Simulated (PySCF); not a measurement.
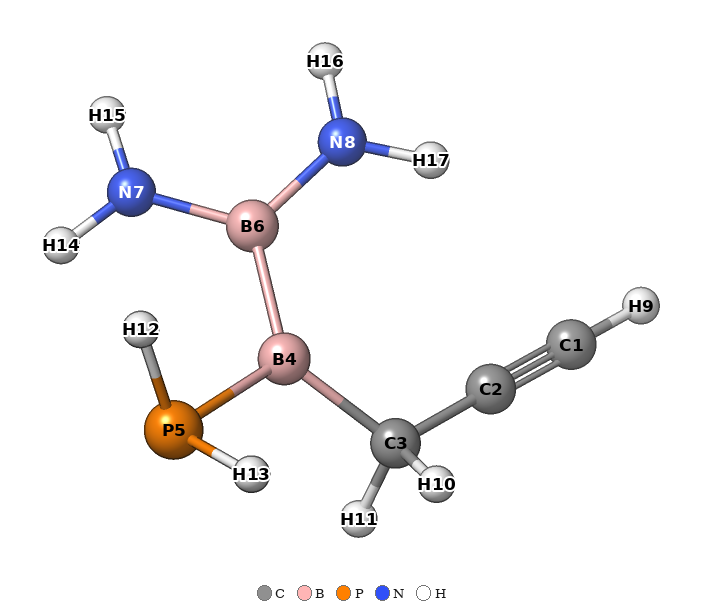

Computed geometry: GFN2-xTB optimisation. No frequency run is at hand to confirm it as a minimum. Electric field gradients from the ground-state density, PBE0/pcSseg-1 (PySCF 2.14.0), non-relativistic apart from any core potentials.

Give the largest field-gradient component, the quadrupole coupling constant and the asymmetry for 11B at B4 (Q = 40.59 mb), 11B at B6 (Q = 40.59 mb), 14N at N7 (Q = 20.44 mb), 14N at N8 (Q = 20.44 mb), 2H at H9 (Q = 2.86 mb), 2H at H10 (Q = 2.86 mb), 2H at H11 (Q = 2.86 mb), 2H at H12 (Q = 2.86 mb).

```csv
atom,V_zz (a.u.),e²qQ/h (MHz),η
B4,0.556,5.31,0.33
B6,0.336,3.21,0.27
N7,−0.822,−3.95,0.50
N8,−0.774,−3.71,0.51
H9,0.399,0.268,0.00
H10,0.299,0.201,0.05
H11,0.298,0.200,0.04
H12,0.216,0.145,0.10
```

The geometry is semi-empirical. Around B, P such bond lengths and angles can be off by a tenth of an ångström or more and by several degrees, and values that hang on the shape move with them.

The PBE0/pcSseg-1 NMR shielding run behind this (17 atoms in its input) took 30 s of wall time on one thread of Arm Neoverse V1, with a peak memory of 0.84 GiB. The host was shared with other jobs, which can slow a run.
